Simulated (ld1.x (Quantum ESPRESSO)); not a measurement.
**A TM potential for praseodymium, from input to tests**

Task: generate the file, and judge it by its errors in other configurations, its logarithmic derivatives, its ghosts and its cutoff.

Program: ld1.x (Quantum ESPRESSO) 7.5. Reference atom: PBE, scalar-relativistic, spherical and spin-unpolarised. All values are calculated.

**1. The design**

The settings as typed:

```json
{"element": "praseodymium (Pr, Z = 59)", "type": "norm-conserving Troullier–Martins (Kleinman–Bylander form)", "frozen core": "[Xe]", "valence charge": "5", "reference configuration": "4f3 5d0 6s2 6p0", "partial waves": "6p (bound, empty): rc 4.20 bohr; 5d (bound, empty): rc 3.45 bohr; 4f (bound): rc 1.70 bohr; 6s (bound): rc 3.75 bohr", "local potential": "the s channel", "core correction": "not asked for"}
```

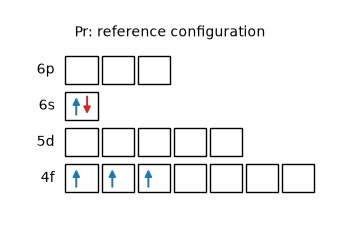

The outer shells as boxes. The arrows follow Hund's rule for the drawing; the calculation itself is spin-unpolarised.

**2. Generation**

Pr.in

```
 &input
   title='Pr', zed=59., rel=1, dft='PBE', iswitch=3,
   config='[Xe] 4f3 5d0 6s2 6p0',
   nld=4, rlderiv=4.55, eminld=-2.0, emaxld=5.0, deld=0.02
 /
 &inputp
   pseudotype=2, tm=.true., lloc=0,
   nlcc=.false.,
   file_pseudopw='Pr.UPF', file_wfcaegen='ae.wfc', file_wfcncgen='nc.wfc', file_beta='beta', file_chi='chi'
 /
4
6P  2  1   0.00   0.00  4.20  4.20  0.0
5D  3  2   0.00   0.00  3.45  3.45  0.0
4F  4  3   3.00   0.00  1.70  1.70  0.0
6S  1  0   2.00   0.00  3.75  3.75  0.0
 &test
   configts(1)='4f3 5d0 6s2 6p0'
 /
```

The run is started by

```bash
$ ld1.x < Pr.in > Pr.out
```

What the program wrote to Pr.out (without the banner and most projector matrices):

```text
     Program LD1 v.7.5
     --------------------------- All-electron run ----------------------------

     Pr
     scalar relativistic calculation

     atomic number is 59.00
     dft =PBE   lsd =0 sic =0 latt =0  beta=0.20 tr2=1.0E-14
     Exchange-correlation= PBE
                           (   1   4   3   4   0   0   0)
     mesh =1255 r(mesh) =  99.23220 a.u. xmin = -7.00 dx = 0.01250
     1 Ry =  13.60569312 eV, c = 137.03599908

     n l     nl                  e(Ry)          e(Ha)          e(eV)
     1 0     1S 1( 2.00)     -3073.5350     -1536.7675    -41817.5742
     2 0     2S 1( 2.00)      -494.4535      -247.2267     -6727.3822
     2 1     2P 1( 6.00)      -442.4011      -221.2006     -6019.1736
     3 0     3S 1( 2.00)      -106.6744       -53.3372     -1451.3792
     3 1     3P 1( 6.00)       -90.1906       -45.0953     -1227.1060
     4 0     4S 1( 2.00)       -21.2035       -10.6018      -288.4886
     4 1     4P 1( 6.00)       -15.8194        -7.9097      -215.2338
     3 2     3D 1(10.00)       -67.0594       -33.5297      -912.3895
     5 0     5S 1( 2.00)        -2.8684        -1.4342       -39.0260
     5 1     5P 1( 6.00)        -1.5782        -0.7891       -21.4720
     4 2     4D 1(10.00)        -8.1219        -4.0610      -110.5042
     4 3     4F 1( 3.00)        -0.0919        -0.0459        -1.2501
     5 2     5D 1( 0.00)        -0.1487        -0.0743        -2.0230
     6 0     6S 1( 2.00)        -0.2544        -0.1272        -3.4616
     6 1     6P 1( 0.00)        -0.0915        -0.0457        -1.2446

     final scf error:  9.3E-15 reached in  35 iterations

     Etot =  -18474.668431 Ry,   -9237.334216 Ha, -251360.669226 eV

     Ekin =   19622.613744 Ry,    9811.306872 Ha,  266979.260866 eV
     Encl =  -44822.601616 Ry,  -22411.300808 Ha, -609842.562557 eV
     Eh   =    7156.830563 Ry,    3578.415282 Ha,   97373.640376 eV
     Exc  =    -431.511122 Ry,    -215.755561 Ha,   -5871.007909 eV

     normalization and overlap integrals

     s(1S/1S) =  1.000000  <r> =   0.0241  <r2> =    0.0008  r(max) =   0.0153
     s(2S/2S) =  1.000000  <r> =   0.1031  <r2> =    0.0125  r(max) =   0.0872
     s(2P/2P) =  1.000000  <r> =   0.0905  <r2> =    0.0100  r(max) =   0.0705
     s(3S/3S) =  1.000000  <r> =   0.2723  <r2> =    0.0847  r(max) =   0.2491
     s(3P/3P) =  1.000000  <r> =   0.2704  <r2> =    0.0848  r(max) =   0.2429
     s(4S/4S) =  1.000000  <r> =   0.6225  <r2> =    0.4371  r(max) =   0.5755
     s(4P/4P) =  1.000000  <r> =   0.6594  <r2> =    0.4944  r(max) =   0.6050
     s(3D/3D) =  1.000000  <r> =   0.2475  <r2> =    0.0722  r(max) =   0.2014
     s(5S/5S) =  1.000000  <r> =   1.5077  <r2> =    2.5567  r(max) =   1.3464
     s(5P/5P) =  1.000000  <r> =   1.7670  <r2> =    3.5489  r(max) =   1.5257
     s(4D/4D) =  1.000000  <r> =   0.7272  <r2> =    0.6138  r(max) =   0.6360
     s(4F/4F) =  1.000001  <r> =   1.2101  <r2> =    2.1622  r(max) =   0.6942
     s(5D/5D) =  1.000000  <r> =   3.3279  <r2> =   13.7383  r(max) =   2.2761
     s(6S/6S) =  1.000000  <r> =   4.4989  <r2> =   22.9516  r(max) =   3.8476
     s(6P/6P) =  1.000000  <r> =   6.1811  <r2> =   43.8095  r(max) =   5.1293

     ------------------------ End of All-electron run ------------------------

     --------------------- Generating NC pseudopotential ---------------------

      Generating local pot.: lloc=0, matching radius rcloc =   3.7500

      Wfc   6P  rcut= 4.252  Using Troullier-Martins method

      Wfc   5D  rcut= 3.481  Using Troullier-Martins method

      Wfc   4F  rcut= 1.686  Using Troullier-Martins method

     ------------------- End of pseudopotential generation -------------------

     [... the all-electron block is printed once more ...]


     Computing logarithmic derivative in   4.55503
     Computing logarithmic derivative in   4.55503
     Computing the partial wave expansion
       no projector for channel:   0
     R is outside the sphere for l=    1 j= 0.00
     R is outside the sphere for l=    2 j= 0.00
     R is outside the sphere for l=    3 j= 0.00

     ---------------------- Testing the pseudopotential ----------------------

     Pr
     scalar relativistic calculation

     atomic number is 59.00   valence charge is  5.00
     dft =PBE   lsd =0 sic =0 latt =0  beta=0.20 tr2=1.0E-14
     mesh =1255 r(mesh) =  99.23220 xmin = -7.00 dx = 0.01250

     n l     nl             e AE (Ry)        e PS (Ry)    De AE-PS (Ry)
     4 3     4F   1( 3.00)       -0.09188       -0.09188       -0.00000
     3 2     5D   1( 0.00)       -0.14869       -0.14869       -0.00000
     1 0     6S   1( 2.00)       -0.25442       -0.25442        0.00000
     2 1     6P   1( 0.00)       -0.09148       -0.09148       -0.00000

     eps = 8.6E-15  iter = 24

     Etot =  -18474.668431 Ry,   -9237.334216 Ha, -251360.669226 eV
     Etotps =   -10.419297 Ry,      -5.209648 Ha,    -141.761757 eV

     Ekin =      51.222762 Ry,      25.611381 Ha,     696.921180 eV
     Encl =     -14.518056 Ry,      -7.259028 Ha,    -197.528210 eV
     Ehrt =      10.570966 Ry,       5.285483 Ha,     143.825314 eV
     Ecxc =      -3.323277 Ry,      -1.661639 Ha,     -45.215492 eV
     Epseu=     -54.371691 Ry,     -27.185846 Ha,    -739.764548 eV

     ---------------------- End of pseudopotential test ----------------------
```

It took 2.4 s on 1 thread of Neoverse-V1, shared host. (Generation and the later configuration tests together.)

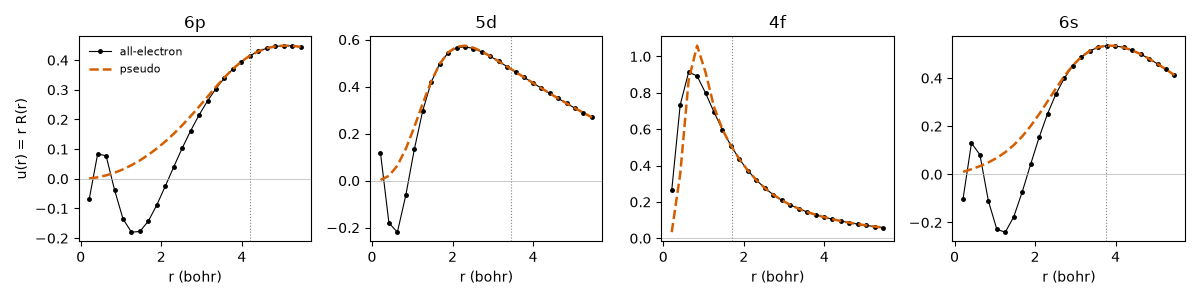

All-electron and pseudo partial waves (6p, 5d, 4f, 6s), with the matching radii dotted. The curves join 26 sampled radii, too few to resolve the innermost nodes.

**3. Testing the new file in other configurations**

Pr.test.in

```
 &input
   title='Pr', zed=59., rel=1, dft='PBE', iswitch=2,
   config='[Xe] 4f3 5d0 6s2 6p0'
 /
 &test
   file_pseudo='Pr.UPF', nconf=8,
   configts(1)='4f3 5d0 6s2 6p0',
   configts(2)='4f3 5d0 6s1 6p0',
   configts(3)='4f3 5d0 6s0 6p0',
   configts(4)='4f2 5d0 6s0 6p0',
   configts(5)='4f4 5d0 6s0 6p0',
   configts(6)='4f3 5d0 6s0 6p2',
   configts(7)='4f2 5d1 6s2 6p0',
   configts(8)='4f3 5d0 6s1.5 6p0'
 /
```

The run is started by

```bash
$ ld1.x < Pr.test.in > Pr.test.out
```

Pr.test.out, the pseudopotential blocks, each with the warnings that came before it:

```text
     ---------------------- Testing the pseudopotential ----------------------

     Pr
     scalar relativistic calculation

     atomic number is 59.00   valence charge is  5.00
     dft =PBE   lsd =0 sic =0 latt =0  beta=0.20 tr2=1.0E-14
     mesh =1255 r(mesh) =  99.23220 xmin = -7.00 dx = 0.01250

     n l     nl             e AE (Ry)        e PS (Ry)    De AE-PS (Ry)
     4 3     4F   1( 3.00)       -0.09188       -0.09188       -0.00000
     3 2     5D   1( 0.00)       -0.14869       -0.14869       -0.00000
     1 0     6S   1( 2.00)       -0.25442       -0.25442        0.00000
     2 1     6P   1( 0.00)       -0.09148       -0.09148       -0.00000

     eps = 7.3E-15  iter = 25

     Etot =  -18474.668431 Ry,   -9237.334216 Ha, -251360.669226 eV
     Etotps =   -10.419297 Ry,      -5.209648 Ha,    -141.761757 eV

     Ekin =      51.222762 Ry,      25.611381 Ha,     696.921180 eV
     Encl =     -14.518056 Ry,      -7.259028 Ha,    -197.528210 eV
     Ehrt =      10.570966 Ry,       5.285483 Ha,     143.825314 eV
     Ecxc =      -3.323277 Ry,      -1.661639 Ha,     -45.215492 eV
     Epseu=     -54.371691 Ry,     -27.185846 Ha,    -739.764548 eV

     ---------------------- End of pseudopotential test ----------------------

     ---------------------- Testing the pseudopotential ----------------------

     Pr
     [...]
     n l     nl             e AE (Ry)        e PS (Ry)    De AE-PS (Ry)
     4 3     4F   1( 3.00)       -0.51664       -0.51473       -0.00191
     3 2     5D   1( 0.00)       -0.53977       -0.53475       -0.00501  !
     1 0     6S   1( 1.00)       -0.59394       -0.59028       -0.00367
     2 1     6P   1( 0.00)       -0.38207       -0.38147       -0.00060

     eps = 2.7E-15  iter = 28

     Etot =  -18474.247966 Ry,   -9237.123983 Ha, -251354.948500 eV
     Etotps =    -9.999407 Ry,      -4.999704 Ha,    -136.048865 eV
     dEtot_ae =       0.420466 Ry
     dEtot_ps =       0.419890 Ry,   Delta E=       0.000576 Ry

     [...]
     ---------------------- End of pseudopotential test ----------------------

     ---------------------- Testing the pseudopotential ----------------------

     Pr
     [...]
     n l     nl             e AE (Ry)        e PS (Ry)    De AE-PS (Ry)
     4 3     4F   1( 3.00)       -1.01718       -1.00926       -0.00793  !
     3 2     5D   1( 0.00)       -0.99255       -0.95780       -0.03475  !
     1 0     6S   1( 0.00)       -0.96939       -0.91536       -0.05403  !
     2 1     6P   1( 0.00)       -0.69991       -0.65777       -0.04214  !

     eps = 3.8E-15  iter =  7

     Etot =  -18473.466989 Ry,   -9236.733495 Ha, -251344.322773 eV
     Etotps =    -9.241395 Ry,      -4.620697 Ha,    -125.735581 eV
     dEtot_ae =       1.201442 Ry
     dEtot_ps =       1.177902 Ry,   Delta E=       0.023540 Ry

     [...]
     ---------------------- End of pseudopotential test ----------------------

     Warning: n=4, l=3 expected 0 nodes, found 1
     ---------------------- Testing the pseudopotential ----------------------

     Pr
     [...]
     n l     nl             e AE (Ry)        e PS (Ry)    De AE-PS (Ry)
     4 3     4F   1( 2.00)       -2.18949       -2.37407        0.18458  !
     3 2     5D   1( 0.00)       -1.75753       -1.76210        0.00457
     1 0     6S   1( 0.00)       -1.54450       -1.48808       -0.05641  !
     2 1     6P   1( 0.00)       -1.19746       -1.13618       -0.06128  !

     eps = 5.3E-15  iter =  7

     Etot =  -18471.881003 Ry,   -9235.940502 Ha, -251322.744337 eV
     Etotps =    -7.564446 Ry,      -3.782223 Ha,    -102.919532 eV
     dEtot_ae =       2.787428 Ry
     dEtot_ps =       2.854851 Ry,   Delta E=      -0.067423 Ry

     [...]
     ---------------------- End of pseudopotential test ----------------------

     BEWARE! Errors in PS-KS equations
     Warning: n=1, l=0 expected 0 nodes, found 1
     Warning: n=2, l=1 expected 0 nodes, found 1
     Warning: n=3, l=2 expected 0 nodes, found 1
     ---------------------- Testing the pseudopotential ----------------------

     Pr
     [...]
     n l     nl             e AE (Ry)        e PS (Ry)    De AE-PS (Ry)
     4 3     4F   1( 4.00)       -0.20401       -0.00272       -0.20129  !
     3 2     5D   1( 0.00)       -0.41564       -0.41564        0.00000
     1 0     6S   1( 0.00)       -0.51868       -0.51868        0.00000
     2 1     6P   1( 0.00)       -0.33130       -0.33130        0.00000

     eps = 2.7E-15  iter = 24

     Etot =  -18474.032622 Ry,   -9237.016311 Ha, -251352.018600 eV
     Etotps =    -0.010887 Ry,      -0.005444 Ha,      -0.148130 eV
     dEtot_ae =       0.635809 Ry
     dEtot_ps =      10.408410 Ry,   Delta E=      -9.772600 Ry

     [...]
     ---------------------- End of pseudopotential test ----------------------

     ---------------------- Testing the pseudopotential ----------------------

     Pr
     [...]
     n l     nl             e AE (Ry)        e PS (Ry)    De AE-PS (Ry)
     4 3     4F   1( 3.00)       -0.25234       -0.26466        0.01232  !
     3 2     5D   1( 0.00)       -0.27274       -0.26644       -0.00630  !
     1 0     6S   1( 0.00)       -0.34093       -0.33342       -0.00752  !
     2 1     6P   1( 2.00)       -0.16293       -0.16134       -0.00159

     eps = 4.1E-15  iter = 12

     Etot =  -18474.327435 Ry,   -9237.163717 Ha, -251356.029731 eV
     Etotps =   -10.082955 Ry,      -5.041477 Ha,    -137.185589 eV
     dEtot_ae =       0.340997 Ry
     dEtot_ps =       0.336342 Ry,   Delta E=       0.004654 Ry

     [...]
     ---------------------- End of pseudopotential test ----------------------

     ---------------------- Testing the pseudopotential ----------------------

     Pr
     [...]
     n l     nl             e AE (Ry)        e PS (Ry)    De AE-PS (Ry)
     4 3     4F   1( 2.00)       -0.45685       -0.55811        0.10127  !
     3 2     5D   1( 1.00)       -0.22049       -0.26330        0.04280  !
     1 0     6S   1( 2.00)       -0.27981       -0.27737       -0.00244
     2 1     6P   1( 0.00)       -0.09884       -0.09001       -0.00883  !

     eps = 7.9E-15  iter = 15

     Etot =  -18474.584738 Ry,   -9237.292369 Ha, -251359.530520 eV
     Etotps =   -10.302715 Ry,      -5.151357 Ha,    -140.175577 eV
     dEtot_ae =       0.083693 Ry
     dEtot_ps =       0.116582 Ry,   Delta E=      -0.032889 Ry

     [...]
     ---------------------- End of pseudopotential test ----------------------

     ---------------------- Testing the pseudopotential ----------------------

     Pr
     [...]
     n l     nl             e AE (Ry)        e PS (Ry)    De AE-PS (Ry)
     4 3     4F   1( 3.00)       -0.29370       -0.29253       -0.00117
     3 2     5D   1( 0.00)       -0.33551       -0.33397       -0.00154
     1 0     6S   1( 1.50)       -0.41889       -0.41863       -0.00026
     2 1     6P   1( 0.00)       -0.23117       -0.23172        0.00054

     eps = 9.3E-15  iter = 38

     Etot =  -18474.500674 Ry,   -9237.250337 Ha, -251358.386777 eV
     Etotps =   -10.251480 Ry,      -5.125740 Ha,    -139.478487 eV
     dEtot_ae =       0.167757 Ry
     dEtot_ps =       0.167817 Ry,   Delta E=      -0.000060 Ry

     [...]
     ---------------------- End of pseudopotential test ----------------------
```

1 test gave no usable energy difference (4f4 5d0 6s0 6p0).

The tests as a table, with energies relative to 4f3 5d0 6s2 6p0. A star marks tests that logged a warning.

```tsv
valence configuration	charge	ΔE all-electron (eV)	error AE − PS (meV)
4f3 5d0 6s1 6p0	+1	5.721	+7.8
4f3 5d0 6s0 6p0	+2	16.346	+320
4f2 5d0 6s0 6p0 *	+3	37.925	-917
4f3 5d0 6s0 6p2	0	4.640	+63
4f2 5d1 6s2 6p0	0	1.139	-447
4f3 5d0 6s1.5 6p0	+0.5	2.282	-0.8
```

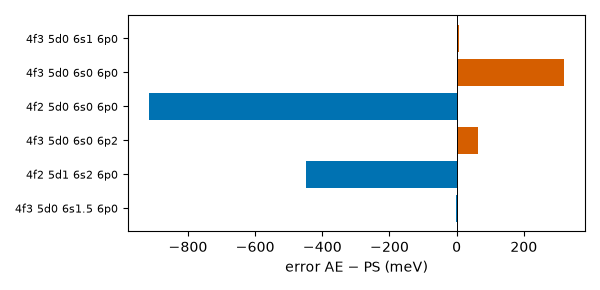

Error of the potential in each test configuration.

**4. Logarithmic derivatives**

Taken from the files of the generation run. The phase is arctan(r·u′/u) with u = r·R, unwrapped, with energies in Ry. A pole is an energy at which the radial function vanishes at the test radius. The pseudo phase is shifted by a multiple of π to meet the all-electron one at the reference energy. Levels narrower than the energy grid can be missing from the poles. The last column is the largest difference on the grid between −1 and +1 Ry.

```tsv
channel	radius (bohr)	reference (Ry)	poles AE	poles PS	window around the reference with phases within 0.05 rad (Ry)	largest difference near zero (rad)
s	4.55	-0.25	0.32, 3.20	0.30, 2.30, 4.63	below 0.9	0.053
p	4.55	-0.09	-1.56, 0.88, 3.95	0.77, 3.26	-1.5 to 1.0	0.038
d	4.55	-0.15	0.02, 2.00	0.02, 2.39	below 0.5	0.599
f	4.55	-0.09	-0.09, 1.45, 3.79	-0.09, 1.99	below 0.2	0.623
```

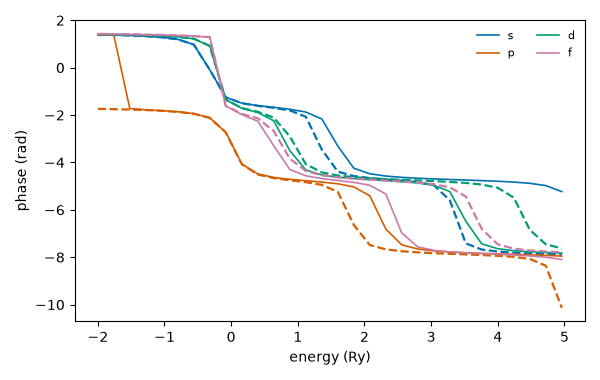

All-electron (solid) and pseudo (dashed) phases against energy.

**5. Plane-wave convergence, by spherical Bessel functions**

This step uses the generator's waves and projectors in a separate script. Basis: spherical Bessel functions vanishing at 20 bohr, q² up to the cutoff; potential fixed at the reference.

All-electron valence levels (Ry): 6p -0.0915, 5d -0.1487, 4f -0.0919, 6s -0.2544. The lowest levels of each channel (Ry) by cutoff; the last column sums, over occupied levels, occupation times the distance from the level at 400 Ry. A positive value at high cutoff is not a bound level.

```csv
cutoff (Ry),p #1,d #1,f #1,s #1,Σ f·Δε (mRy)
8,-0.0914,-0.1333,0.0880,-0.2543,539.8
21,-0.0914,-0.1487,0.0880,-0.2544,539.7
40,-0.0914,-0.1487,0.0880,-0.2544,539.6
70,-0.0914,-0.1487,0.0878,-0.2544,539.1
110,-0.0914,-0.1487,-0.0798,-0.2544,36.4
140,-0.0914,-0.1487,-0.0914,-0.2544,1.6
160,-0.0914,-0.1487,-0.0916,-0.2544,0.8
200,-0.0914,-0.1487,-0.0918,-0.2544,0.4
400,-0.0914,-0.1487,-0.0919,-0.2544,0.0
```

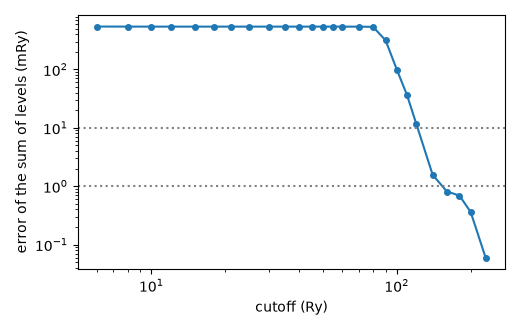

Occupation-weighted error of the valence levels against the cutoff; the dotted lines mark 10 and 1 mRy.

The sum stays within 10 mRy from 140 Ry and within 1 mRy from 160 Ry. The sum leaves out empty levels, which can need more. Ghost test: no level below the all-electron spectrum of its channel (p, d, f, s tested).

**6. What came out**

```
                                                quantity                                                                            value
               cutoffs for 10 and 1 mRy, occupied levels                                                                140 Ry and 160 Ry
                                            bound ghosts                                                                       none found
                            largest test error (AE − PS)  -917 meV, for 4f2 5d0 6s0 6p0 (one of 2 tests with a warning) (1 test unsolved)
largest phase difference near zero energy, channels read                                                                        0.623 rad
```

What this shows: By total energies transferability is poor: the largest error is 917 meV on 37.9 eV, for 4f2 5d0 6s0 6p0. Of the tests 1 gave no usable energy difference, which is a warning in itself. It counts as very hard, with 140 Ry needed at the looser tolerance. The slowest occupied level is 4f: taken alone it needs 140 Ry to come within 1 mRy, against 6 Ry or less for 6s. The Bessel-basis test finds no level below the valence levels. Near zero energy the largest phase difference among the channels read is 0.62 rad, in the f channel. All of this concerns the isolated atom, not yet a solid.
